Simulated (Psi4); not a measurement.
Run report: SiH4O2, energy and gradient calculation

The run: energy and gradient calculation of SiH4O2. Method and program: TPSSh/def2-SVPD, RKS (Psi4 1.11).

The geometry comes from this level: PBE0-D4/def2-TZVP.

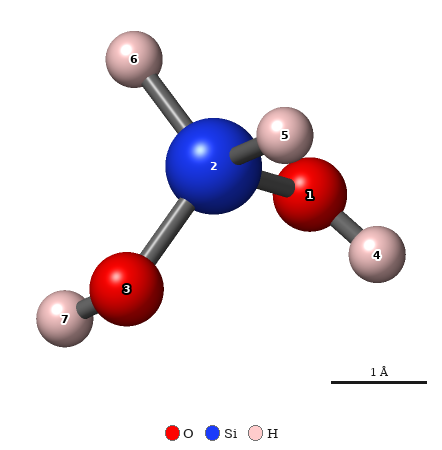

Fig. 1: The structure (ball-and-stick view, seen at a tilt; atoms are numbered from 1 in the order of the input). Bond lengths as drawn: H–O 0.96 Å, H–Si 1.48 Å and O–Si 1.64 Å.

Input (calc.py)
```python
import psi4

psi4.set_memory('2200 MB')
psi4.set_num_threads(1)
psi4.core.set_output_file('output.dat', False)

m = psi4.geometry("""
0 1
O     -2.61755414    -0.46082861    -0.66968114
Si     0.09715082     0.79786127     0.14974190
O      2.40756777    -1.26341420     0.34612224
H     -2.75268846    -1.16327761    -2.33341492
H      0.99526206     2.63246408    -1.76379478
H     -0.43331420     1.98205814     2.62970508
H      2.30359504    -2.52484418     1.64134052
units au
symmetry c1
""")

options = {'basis': 'def2-SVPD', 'puream': True, 'e_convergence': 1e-09, 'd_convergence': 1e-08, 'scf_type': 'pk', 'dft_radial_points': 99, 'dft_spherical_points': 590}
psi4.set_options(options)

E, wfn = psi4.gradient('TPSSH', return_wfn=True)
print('gradient / Eh bohr^-1')
print(E.np.round(6))
print(f'energy = {wfn.energy():.10f} Eh')
```

Machine: 1 thread of Intel Xeon @ 2.50GHz (Skylake/Cascade Lake), 160 GiB of memory available, shared host.

Launch command:
```bash
python calc.py
```

Log
```
gradient() will perform analytic gradient computation.

   => Loading Basis Set <=

    Name: DEF2-SVPD
    Role: ORBITAL
    Keyword: BASIS

         ---------------------------------------------------------
                                   SCF
                              RKS Reference
                        1 Threads,   2098 MiB Core
         ---------------------------------------------------------

  ==> Geometry <==

    Molecular point group: c1
    Full point group: C1

    Geometry (in Bohr), charge = 0, multiplicity = 1:

       Center              X                  Y                   Z               Mass
    ------------   -----------------  -----------------  -----------------  -----------------
         O           -2.609319590240    -0.393267794448    -0.657012275900    15.994914619570
         SI           0.105385369760     0.865422085552     0.162410764100    27.976926534650
         O            2.415802319760    -1.195853384448     0.358791104100    15.994914619570
         H           -2.744453910240    -1.095716794448    -2.320746055900     1.007825032230
         H            1.003496609760     2.700024895552    -1.751125915900     1.007825032230
         H           -0.425079650240     2.049618955552     2.642373944100     1.007825032230
         H            2.311829589760    -2.457283364448     1.654009384100     1.007825032230

  Running in c1 symmetry.

  Rotational constants: A =      0.78428  B =      0.24264  C =      0.20407 [cm^-1]
  Rotational constants: A =  23512.21150  B =   7274.21356  C =   6117.89021 [MHz]
  Nuclear repulsion =  120.473952047881767

  Charge       = 0
  Multiplicity = 1
  Electrons    = 34
  Nalpha       = 17
  Nbeta        = 17

  ==> Algorithm <==

  SCF Algorithm Type is PK.
  DIIS enabled.
  MOM disabled.
  Fractional occupation disabled.
  Guess Type is SAD.
  Energy threshold   = 1.00e-09
  Density threshold  = 1.00e-08
  Integral threshold = 1.00e-12

  ==> Primary Basis <==

  Basis Set: DEF2-SVPD
    Blend: DEF2-SVPD
    Number of shells: 44
    Number of basis functions: 102
    Number of Cartesian functions: 108
    Spherical Harmonics?: true
    Max angular momentum: 2

  ==> DFT Potential <==

   => LibXC <=

    Version 7.1.2

   => Composite Functional: TPSSH <=

    TPSSh Hyb-GGA Exchange-Correlation Functional

    Deriv               =              1
    GGA                 =           TRUE
    Meta                =           TRUE

    Exchange Hybrid     =           TRUE
    MP2 Hybrid          =          FALSE

   => Exchange Functionals <=

    0.9000   Tao, Perdew, Staroverov & Scuseria

   => Exact (HF) Exchange <=

    0.1000               HF

   => Correlation Functionals <=

    1.0000   Tao, Perdew, Staroverov & Scuseria

   => LibXC Density Thresholds  <==

    XC_HYB_MGGA_XC_TPSSH:  1.00E-15

   => Molecular Quadrature <=

    Radial Scheme          =       TREUTLER
    Pruning Scheme         =           NONE
    Nuclear Scheme         =       TREUTLER

    Blocking Scheme        =         OCTREE
    BS radius alpha        =              1
    Pruning alpha          =              1
    Radial Points          =             99
    Spherical Points       =            590
    Total Points           =         392894
    Total Blocks           =           2810
    Max Points             =            256
    Max Functions          =            101
    Weights Tolerance      =       1.00E-15

  ==> Integral Setup <==

  Using in-core PK algorithm.
   Calculation information:
      Number of atoms:                   7
      Number of AO shells:              44
      Number of primitives:             74
      Number of atomic orbitals:       108
      Number of basis functions:       102

      Integral cutoff                 1.00e-12
      Number of threads:                 1

  Performing in-core PK
  Using 27599262 doubles for integral storage.
  We computed 485095 shell quartets total.
  Whereas there are 490545 unique shell quartets.

  ==> DiskJK: Disk-Based J/K Matrices <==

    J tasked:                  Yes
    K tasked:                  Yes
    wK tasked:                  No
    Memory [MiB]:              825
    Schwarz Cutoff:          1E-12

  Cached 25.0% of DFT collocation blocks in 0.647 [GiB].

  Minimum eigenvalue in the overlap matrix is 5.5456182595E-04.
  Reciprocal condition number of the overlap matrix is 6.8955969647E-05.
    Using symmetric orthogonalization.

  ==> Pre-Iterations <==

  SCF Guess: Superposition of Atomic Densities via on-the-fly atomic UHF (no occupation information).

   -------------------------
    Irrep   Nso     Nmo
   -------------------------
     A        102     102
   -------------------------
    Total     102     102
   -------------------------

  ==> Iterations <==

                        Total Energy        Delta E     RMS |[F,P]|

   @RKS iter SAD:  -441.78309849121467   -4.41783e+02   0.00000e+00
   @RKS iter   1:  -441.91624690567460   -1.33148e-01   9.24851e-03 DIIS/ADIIS
   @RKS iter   2:  -440.98195052412018    9.34296e-01   1.70463e-02 DIIS/ADIIS
   @RKS iter   3:  -442.24972758274976   -1.26778e+00   5.15781e-04 DIIS/ADIIS
   @RKS iter   4:  -442.25107311266549   -1.34553e-03   2.57888e-04 DIIS/ADIIS
   @RKS iter   5:  -442.25144783614172   -3.74723e-04   3.97764e-05 DIIS
   @RKS iter   6:  -442.25145659795402   -8.76181e-06   6.83584e-06 DIIS
   @RKS iter   7:  -442.25145686957848   -2.71624e-07   1.18259e-06 DIIS
   @RKS iter   8:  -442.25145687526060   -5.68212e-09   1.00736e-07 DIIS
   @RKS iter   9:  -442.25145687527908   -1.84741e-11   8.54175e-08 DIIS
   @RKS iter  10:  -442.25145687530767   -2.85922e-11   1.58123e-08 DIIS
   @RKS iter  11:  -442.25145687530784   -1.70530e-13   7.82607e-10 DIIS
  Energy and wave function converged.

  ==> Post-Iterations <==

   Electrons on quadrature grid:
      Ntotal   =   34.0000000505 ; deviation = 5.051e-08

    Orbital Energies [Eh]
    ---------------------

    Doubly Occupied:

       1A    -66.026020     2A    -19.076680     3A    -19.076679
       4A     -5.256227     5A     -3.609738     6A     -3.608008
       7A     -3.606190     8A     -0.989370     9A     -0.970256
      10A     -0.565908    11A     -0.515257    12A     -0.416110
      13A     -0.385804    14A     -0.378907    15A     -0.322069
      16A     -0.314207    17A     -0.302646

    Virtual:

      18A     -0.008015    19A      0.011663    20A      0.044578
      21A      0.054541    22A      0.063548    23A      0.089484
      24A      0.097479    25A      0.112529    26A      0.121571
      27A      0.143254    28A      0.146516    29A      0.151446
      30A      0.176251    31A      0.203385    32A      0.210282
      33A      0.219324    34A      0.221825    35A      0.241110
      36A      0.248370    37A      0.270542    38A      0.287609
      39A      0.306784    40A      0.317513    41A      0.342843
      42A      0.354402    43A      0.369804    44A      0.378358
      45A      0.395034    46A      0.395802    47A      0.412347
      48A      0.420302    49A      0.443438    50A      0.486631
      51A      0.500065    52A      0.518813    53A      0.548041
      54A      0.563446    55A      0.568103    56A      0.593018
      57A      0.635384    58A      0.654444    59A      0.654603
      60A      0.662126    61A      0.683123    62A      0.785784
      63A      0.803043    64A      0.815916    65A      0.862396
      66A      0.902988    67A      0.946096    68A      0.946396
      69A      1.023743    70A      1.042468    71A      1.167964
      72A      1.202587    73A      1.267427    74A      1.337251
      75A      1.351313    76A      1.360257    77A      1.572099
      78A      1.614967    79A      1.678522    80A      1.747508
      81A      1.791832    82A      1.792340    83A      1.826278
      84A      1.870469    85A      1.899051    86A      1.987277
      87A      2.035706    88A      2.070434    89A      2.155633
      90A      2.290461    91A      2.328048    92A      2.355718
      93A      2.847176    94A      2.877677    95A      2.943684
      96A      2.944470    97A      3.020128    98A      3.029145
      99A      3.161369   100A      3.247603   101A      3.881460
     102A      3.886591

    Final Occupation by Irrep:
              A
    DOCC [    17 ]
    NA   [    17 ]
    NB   [    17 ]

  @RKS Final Energy:  -442.25145687530784

   => Energetics <=

    Nuclear Repulsion Energy =            120.4739520478817667
    One-Electron Energy =                -850.1446809428377946
    Two-Electron Energy =                 323.2654848800599439
    DFT Exchange-Correlation Energy =     -35.8462128604117680
    Empirical Dispersion Energy =           0.0000000000000000
    VV10 Nonlocal Energy =                  0.0000000000000000
    Total Energy =                       -442.2514568753078379

Computation Completed

Properties will be evaluated at   0.000000,   0.000000,   0.000000 [a0]

Properties computed using the SCF density matrix

 Multipole Moments:

 ------------------------------------------------------------------------------------
     Multipole            Electronic (a.u.)      Nuclear  (a.u.)        Total (a.u.)
 ------------------------------------------------------------------------------------

 L = 1.  Multiply by 2.5417464519 to convert [e a0] to [Debye]
 Dipole X            :         -0.1168146            0.0730497           -0.0437649
 Dipole Y            :         -0.9589674            0.5995835           -0.3593840
 Dipole Z            :         -0.1798936            0.1124927           -0.0674009
 Magnitude           :                                                    0.3682595

 ------------------------------------------------------------------------------------

	total time  =         65 seconds =       1.08 minutes

         ------------------------------------------------------------
                                   SCF GRAD
         ------------------------------------------------------------

  ==> Geometry <==

    Molecular point group: c1
    Full point group: C1

    Geometry (in Bohr), charge = 0, multiplicity = 1:

       Center              X                  Y                   Z               Mass
    ------------   -----------------  -----------------  -----------------  -----------------
         O           -2.609319590240    -0.393267794448    -0.657012275900    15.994914619570
         SI           0.105385369760     0.865422085552     0.162410764100    27.976926534650
         O            2.415802319760    -1.195853384448     0.358791104100    15.994914619570
         H           -2.744453910240    -1.095716794448    -2.320746055900     1.007825032230
         H            1.003496609760     2.700024895552    -1.751125915900     1.007825032230
         H           -0.425079650240     2.049618955552     2.642373944100     1.007825032230
         H            2.311829589760    -2.457283364448     1.654009384100     1.007825032230

  Nuclear repulsion =  120.473952047881767

  ==> Basis Set <==

  Basis Set: DEF2-SVPD
    Blend: DEF2-SVPD
    Number of shells: 44
    Number of basis functions: 102
    Number of Cartesian functions: 108
    Spherical Harmonics?: true
    Max angular momentum: 2

  ==> DirectJKGrad: Integral-Direct SCF Gradients <==

    Gradient:                    1
    J tasked:                  Yes
    K tasked:                  Yes
    wK tasked:                  No
    Integrals threads:           1
    Schwarz Cutoff:          1E-12

  ==> DFT Potential <==

   => LibXC <=

    Version 7.1.2

   => Composite Functional: TPSSH <=

    TPSSh Hyb-GGA Exchange-Correlation Functional

    Deriv               =              1
    GGA                 =           TRUE
    Meta                =           TRUE

    Exchange Hybrid     =           TRUE
    MP2 Hybrid          =          FALSE

   => Exchange Functionals <=

    0.9000   Tao, Perdew, Staroverov & Scuseria

   => Exact (HF) Exchange <=

    0.1000               HF

   => Correlation Functionals <=

    1.0000   Tao, Perdew, Staroverov & Scuseria

   => LibXC Density Thresholds  <==

    XC_HYB_MGGA_XC_TPSSH:  1.00E-15

   => Molecular Quadrature <=

    Radial Scheme          =       TREUTLER
    Pruning Scheme         =           NONE
    Nuclear Scheme         =       TREUTLER

    Blocking Scheme        =         OCTREE
    BS radius alpha        =              1
    Pruning alpha          =              1
    Radial Points          =             99
    Spherical Points       =            590
    Total Points           =         392894
    Total Blocks           =           2810
    Max Points             =            256
    Max Functions          =            101
    Weights Tolerance      =       1.00E-15

  -Total Gradient:
     Atom            X                  Y                   Z
    ------   -----------------  -----------------  -----------------
       1        0.017015156756     0.005526647350     0.000059028259
       2       -0.002860541574    -0.023455349205    -0.004396463881
       3       -0.015246838926     0.008954928241     0.002668990547
       4        0.002162438331     0.003342789664     0.006511622688
       5       -0.000275785005    -0.000148526092     0.000287603283
       6        0.000246789280    -0.000094534575    -0.000335568738
       7       -0.001042406435     0.005864281349    -0.004797044353

	total time  =         11 seconds =       0.18 minutes
```

Standard output
```
gradient / Eh bohr^-1
[[ 1.7015e-02  5.5270e-03  5.9000e-05]
 [-2.8610e-03 -2.3455e-02 -4.3960e-03]
 [-1.5247e-02  8.9550e-03  2.6690e-03]
 [ 2.1620e-03  3.3430e-03  6.5120e-03]
 [-2.7600e-04 -1.4900e-04  2.8800e-04]
 [ 2.4700e-04 -9.5000e-05 -3.3600e-04]
 [-1.0420e-03  5.8640e-03 -4.7970e-03]]
energy = -442.2514568753 Eh
```

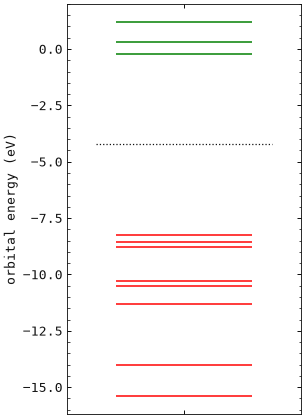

Fig. 2: Orbital energies near the frontier; the dotted line parts filled from empty levels, and levels within 0.02 eV of each other stand side by side. Highest filled −8.24 eV, lowest empty −0.22 eV, 8.02 eV apart.

Key numbers

```json
{"quantity": "outcome", "value": "converged"}
{"quantity": "total energy", "value": "−442.251457 hartree"}
{"quantity": "basis functions", "value": "102"}
{"quantity": "largest force", "value": "1.236 eV/Å"}
{"quantity": "HOMO", "value": "−8.24 eV"}
{"quantity": "LUMO", "value": "−0.22 eV"}
{"quantity": "dipole moment", "value": "0.94 D"}
{"quantity": "wall time", "value": "78 s"}
{"quantity": "peak memory", "value": "1.1 GiB"}
```
